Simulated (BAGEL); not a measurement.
**CH4 (methane): levels of theory compared**

Aim: a comparison of 3 runs (HF/STO-3G, HF/6-31G*, HF/def2-TZVPP) of CH4 (methane). 

Program for the calculation: BAGEL 1.2.2.

15 further runs of the same task are left out: 3 that didn't finish, 12 set aside as unsound or not needed.

### Step 1. The structure to begin with

The species is CH4 (5 atoms), meant as a singlet with charge 0. SMILES: `C`. The C1–H4 distance was set to 1.634 Å, away from the relaxed value. At this shape a bond of the SMILES string is far longer than usual.

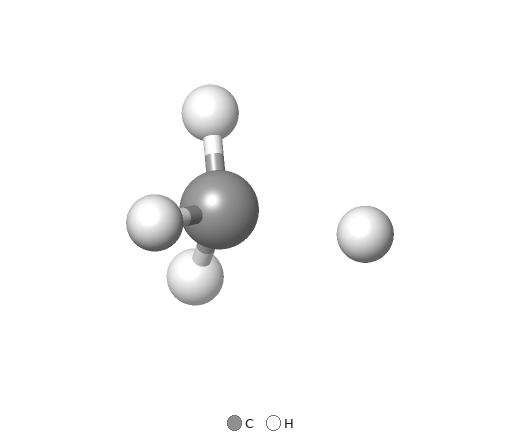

Viewed from a chosen angle; carbon grey, hydrogen white.

### Step 2. A single-point energy at HF/STO-3G (density fitting with qzvpp-jkfit) (run 1)

File input.json:

```json
{ "bagel" : [

{
  "title" : "molecule",
  "basis" : "sto-3g",
  "df_basis" : "qzvpp-jkfit",
  "angstrom" : "true",
  "geometry" : [
    { "atom" : "C", "xyz" : [   -0.059848,    0.449735,    0.301640 ] },
    { "atom" : "H", "xyz" : [    0.099152,    0.206535,    1.351840 ] },
    { "atom" : "H", "xyz" : [   -1.066548,    0.844935,    0.168740 ] },
    { "atom" : "H", "xyz" : [    0.119700,   -0.899500,   -0.603300 ] },
    { "atom" : "H", "xyz" : [    0.668252,    1.197135,   -0.012260 ] }
  ]
},
{ "title" : "hf" },
{ "title" : "print", "file" : "orbitals.molden", "orbitals" : "true" }

]}
```

Command:

```
$ BAGEL_NUM_THREADS=1 BAGEL input.json > input.out
```

Output:

```text
* using 1 threads per process

  ===============================================================
  ===============================================================

  *** Geometry ***

  { "atom" : "C", "xyz" : [     -0.113096,      0.849876,      0.570017 ] },
  { "atom" : "H", "xyz" : [      0.187370,      0.390295,      2.554607 ] },
  { "atom" : "H", "xyz" : [     -2.015484,      1.596696,      0.318872 ] },
  { "atom" : "H", "xyz" : [      0.226200,     -1.699809,     -1.140072 ] },
  { "atom" : "H", "xyz" : [      1.262813,      2.262257,     -0.023168 ] },

  Number of auxiliary basis functions:      147

  Since a DF basis is specified, we compute 2- and 3-index integrals:
    o Being stored without compression. Storage requirement is 0.000 GB

  Number of basis functions:        9
  Number of electrons      :       10

    * METHOD: MOLECULE                             0.01

  *** RHF ***

  === Nuclear Repulsion ===
    12.2830665637

      * DIIS with orbital gradients will be used.

  === RHF iteration (sto-3g) ===
      0        -39.59052878          0.01849321           0.00
      1        -39.59944192          0.00568802           0.00
      2        -39.60016848          0.00159846           0.00
      3        -39.60023830          0.00004920           0.00
      4        -39.60023839          0.00000453           0.00
      5        -39.60023839          0.00000022           0.00
      6        -39.60023839          0.00000002           0.00
      7        -39.60023839          0.00000000           0.00
    * SCF iteration converged.

    * Permanent dipole moment:
           (    0.011578,    -0.087058,    -0.058396) a.u.

    * METHOD: HF                                   0.02

    * METHOD: PRINT                                0.00

  ===============================================================
```

Run time: 0.16 s. Hardware: 1 thread of Arm Neoverse V2, shared host.

### Step 3. The energy at HF/6-31G(d) (density fitting with qzvpp-jkfit, spherical functions) (run 2)

File input.json:

```json
{ "bagel": [

{
  "title": "molecule",
  "basis": "6-31gs.json",
  "df_basis": "qzvpp-jkfit",
  "angstrom": true,
  "geometry": [
    { "atom": "C", "xyz": [   -0.059848,    0.449735,    0.301640 ] },
    { "atom": "H", "xyz": [    0.099152,    0.206535,    1.351840 ] },
    { "atom": "H", "xyz": [   -1.066548,    0.844935,    0.168740 ] },
    { "atom": "H", "xyz": [    0.119700,   -0.899500,   -0.603300 ] },
    { "atom": "H", "xyz": [    0.668252,    1.197135,   -0.012260 ] }
  ]
},
{ "title": "hf" },
{ "title": "print", "file": "orbitals.molden", "orbitals": true }

]}
```

The basis set 6-31G* is read from a file made from the Basis Set Exchange's data (not shown).

Command:

```
$ BAGEL_NUM_THREADS=1 BAGEL input.json > input.out
```

Output:

```text
* using 1 threads per process

  ===============================================================
  ===============================================================

  *** Geometry ***

  { "atom" : "C", "xyz" : [     -0.113096,      0.849876,      0.570017 ] },
  { "atom" : "H", "xyz" : [      0.187370,      0.390295,      2.554607 ] },
  { "atom" : "H", "xyz" : [     -2.015484,      1.596696,      0.318872 ] },
  { "atom" : "H", "xyz" : [      0.226200,     -1.699809,     -1.140072 ] },
  { "atom" : "H", "xyz" : [      1.262813,      2.262257,     -0.023168 ] },

  Number of auxiliary basis functions:      147

  Since a DF basis is specified, we compute 2- and 3-index integrals:
    o Being stored without compression. Storage requirement is 0.001 GB

  Number of basis functions:       22
  Number of electrons      :       10

    * METHOD: MOLECULE                             0.01

  *** RHF ***

  === Nuclear Repulsion ===
    12.2830665637

      * DIIS with orbital gradients will be used.

  === RHF iteration (6-31gs.json) ===
      0        -40.06534042          0.03173990           0.00
      1        -40.10172326          0.01207938           0.00
      2        -40.10827174          0.00310962           0.00
      3        -40.10879266          0.00025011           0.00
      4        -40.10880020          0.00003718           0.00
      5        -40.10880034          0.00000671           0.00
      6        -40.10880034          0.00000068           0.00
      7        -40.10880034          0.00000008           0.00
      8        -40.10880034          0.00000003           0.00
      9        -40.10880034          0.00000001           0.00
    * SCF iteration converged.

    * Permanent dipole moment:
           (    0.033095,    -0.248816,    -0.166889) a.u.

    * METHOD: HF                                   0.02

    * METHOD: PRINT                                0.00

  ===============================================================
```

Run time: 0.16 s. Hardware: 1 thread of Arm Neoverse V2, shared host.

### Step 4. A single-point energy at HF/def2-TZVPP (density fitting with qzvpp-jkfit) (run 3)

File hf.json:

```json
{ "bagel": [

{
  "title": "molecule",
  "basis": "tzvpp",
  "df_basis": "qzvpp-jkfit",
  "angstrom": true,
  "geometry": [
    { "atom": "C", "xyz": [      -0.059848,       0.449735,       0.301640 ] },
    { "atom": "H", "xyz": [       0.099152,       0.206535,       1.351840 ] },
    { "atom": "H", "xyz": [      -1.066548,       0.844935,       0.168740 ] },
    { "atom": "H", "xyz": [       0.119700,      -0.899500,      -0.603300 ] },
    { "atom": "H", "xyz": [       0.668252,       1.197135,      -0.012260 ] }
  ]
},

{ "title": "hf", "charge": 0 },

{ "title": "print", "file": "orbitals.molden", "orbitals": true }

]}
```

Command:

```
$ BAGEL_NUM_THREADS=1 BAGEL hf.json > hf.out
```

Output:

```text
* using 1 threads per process

  ===============================================================
  ===============================================================

  *** Geometry ***

  { "atom" : "C", "xyz" : [     -0.113096,      0.849876,      0.570017 ] },
  { "atom" : "H", "xyz" : [      0.187370,      0.390295,      2.554607 ] },
  { "atom" : "H", "xyz" : [     -2.015484,      1.596696,      0.318872 ] },
  { "atom" : "H", "xyz" : [      0.226200,     -1.699809,     -1.140072 ] },
  { "atom" : "H", "xyz" : [      1.262813,      2.262257,     -0.023168 ] },

  Number of auxiliary basis functions:      147

  Since a DF basis is specified, we compute 2- and 3-index integrals:
    o Being stored without compression. Storage requirement is 0.009 GB

  Number of basis functions:       87
  Number of electrons      :       10

    * METHOD: MOLECULE                             0.03

  *** RHF ***

  === Nuclear Repulsion ===
    12.2830665637

      * DIIS with orbital gradients will be used.

  === RHF iteration (tzvpp) ===
      0        -40.03188013          0.02257739           0.00
      1        -40.10784342          0.01058712           0.00
      2        -40.12835836          0.00176789           0.00
      3        -40.12944896          0.00020599           0.00
      4        -40.12946975          0.00006073           0.00
      5        -40.12947144          0.00001396           0.00
      6        -40.12947151          0.00000230           0.00
      7        -40.12947152          0.00000045           0.00
      8        -40.12947152          0.00000012           0.00
      9        -40.12947152          0.00000003           0.00
     10        -40.12947152          0.00000000           0.00
    * SCF iteration converged.

    * Permanent dipole moment:
           (    0.032926,    -0.247545,    -0.166037) a.u.

    * METHOD: HF                                   0.08

    * METHOD: PRINT                                0.01

  ===============================================================
```

Run time: 0.24 s. Hardware: 1 thread of Arm Neoverse V2, shared host.

### Step 5. The series

| run | level | energy (Eh) | dipole moment (D) | HOMO energy (eV) | LUMO energy (eV) | wall time |
| --- | --- | --- | --- | --- | --- | --- |
| 1 | HF/STO-3G (density fitting with qzvpp-jkfit) | -39.600238 | 0.27 | -10.24 | 9.09 | 0.16 s |
| 2 | HF/6-31G* (density fitting with qzvpp-jkfit, spherical functions) | -40.108800 | 0.77 | -11.72 | 4.35 | 0.16 s |
| 3 | HF/def2-TZVPP (density fitting with qzvpp-jkfit) | -40.129472 | 0.76 | -11.79 | 3.07 | 0.24 s |

### Step 6. Outcome

| quantity | value |
| --- | --- |
| run 3: total energy | -40.12947 Eh |
| run 3: dipole moment | 0.76 D |
| run 3: HOMO energy | -11.79 eV |
| run 3: LUMO energy | 3.07 eV |
| run 3: HOMO–LUMO gap | 14.87 eV |

In words: The dipole moment (its size) runs from 0.27 D (HF/STO-3G) to 0.77 D (HF/6-31G*). The HOMO–LUMO gap runs from 14.87 eV (HF/def2-TZVPP) to 19.33 eV (HF/STO-3G). In run 1 the basis is minimal, so the values are rough. All runs together took 0.56 s, the longest 0.24 s.
